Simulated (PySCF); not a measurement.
# C$_{6}$H$_{9}$FO: what the fields show

Input

```
{"job": {"kind": "uv", "xc": "PBE0", "basis": "def2-SVPD", "nstates": 6, "ntriplets": 2}, "charge": 0, "multiplicity": 1}
C     -3.300968     0.398668    -0.591530
C     -2.171924     0.153377    -0.902597
C     -0.796702    -0.128271    -1.252323
C      0.156570     0.138203    -0.077437
C     -0.117688    -0.860993     1.054549
F      0.302409    -0.369363     2.268207
O      1.465554     0.034005    -0.592459
C      2.474218     0.504348     0.271216
H     -4.295126     0.611868    -0.334540
H     -0.694563    -1.170829    -1.563394
H     -0.493153     0.505936    -2.088145
H     -0.014229     1.153904     0.318443
H      0.421383    -1.798171     0.883679
H     -1.192083    -1.044608     1.148008
H      2.286998     1.543690     0.565597
H      2.558896    -0.106437     1.174686
H      3.403409     0.446703    -0.291871
```

Command:

```sh
OMP_NUM_THREADS=1 python probes_run.py task.json out
```

Geometry: GFN2-xTB.

Level of theory: PBE0/def2-SVPD, SCF density, gas phase (PySCF).

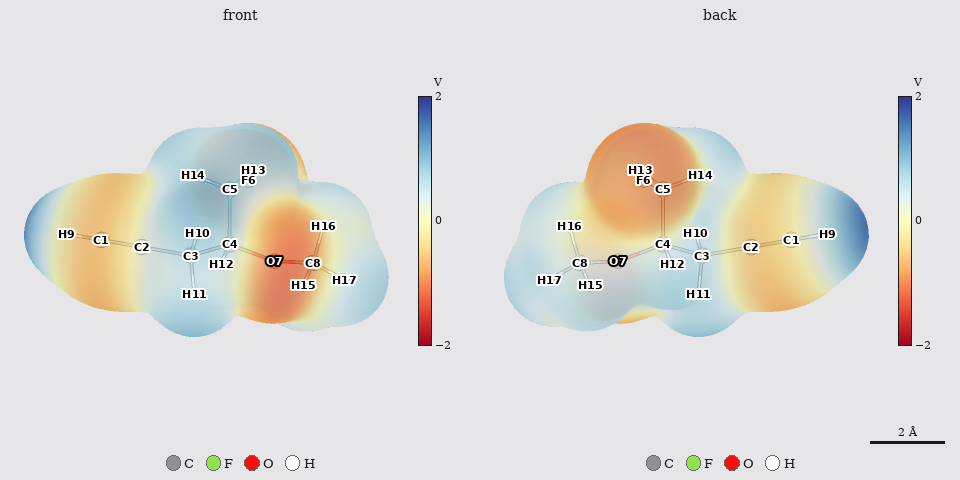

Figure 1. The molecular electrostatic potential painted on the density surface at 0.002 e/bohr³, seen from the front and from behind; red is negative and blue positive.

Describe the electrostatic potential map.

The most negative region (about −1.2 V) lies over O7, the most positive (about +1.5 V) over H9. O7 is a likely acceptor of a hydrogen bond.

How polar is the molecule by this calculation?

Its dipole moment is 0.60 D.

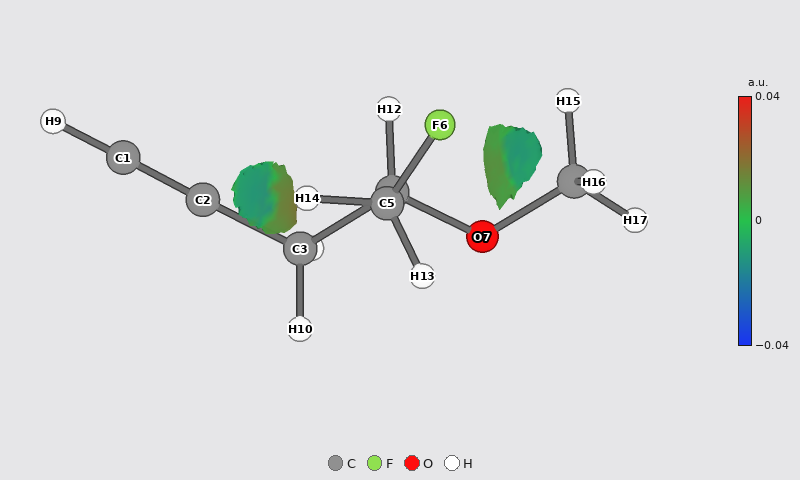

Figure 2. Non-covalent interaction (NCI) plot: the surface where the reduced density gradient is 0.6, for densities under 0.05 a.u., coloured by sign(λ₂)ρ; seen from one side.

What holds or crowds the atoms apart from the covalent bonds?

- Between H16 and C8 on one side and F6 and C5 on the other: a weak contact, attractive (blue-green) on one side and crowded (olive to red) on the other
- Near H14, C2 and C5: mostly steric crowding (olive to red)

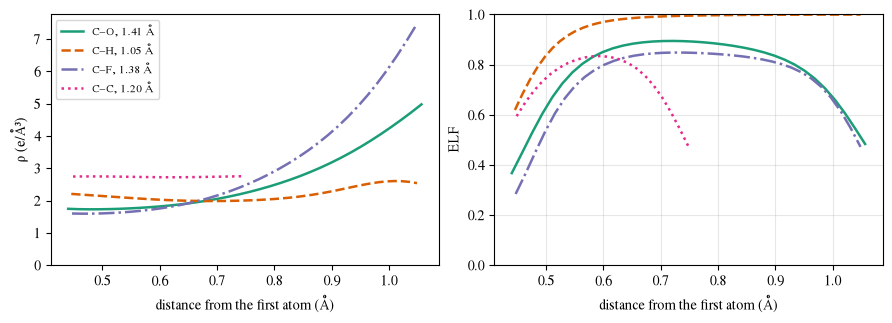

Figure 3. Electron density and ELF along straight lines between neighbouring atoms. The curves leave out the atomic cores.

Compare the contacts.

C–O (1.41 Å): the density is about 2.1 e/Å³ at the midpoint, with its minimum of 1.7 e/Å³ about 0.5 Å from C; the ELF peaks at about 0.90 between the atoms: a shared but strongly polarised pair.
C–H (1.05 Å): the density is about 2.1 e/Å³ at the midpoint; the ELF climbs to about 1 towards the hydrogen, as it does in any bond to H; an ordinary covalent bond to hydrogen.
C–F (1.38 Å): the density is about 2.1 e/Å³ at the midpoint, with its minimum of 1.6 e/Å³ about 0.5 Å from C; the ELF peaks at about 0.85 between the atoms: a shared but strongly polarised pair.
C–C (1.20 Å): ρ at the midpoint is about 2.7 e/Å³; the ELF peaks at about 0.85 between the atoms: a multiple bond.

Run time: the TDDFT PBE0/def2-SVPD run behind this (17 atoms in its input) took 64 s on one thread (processor not recorded).
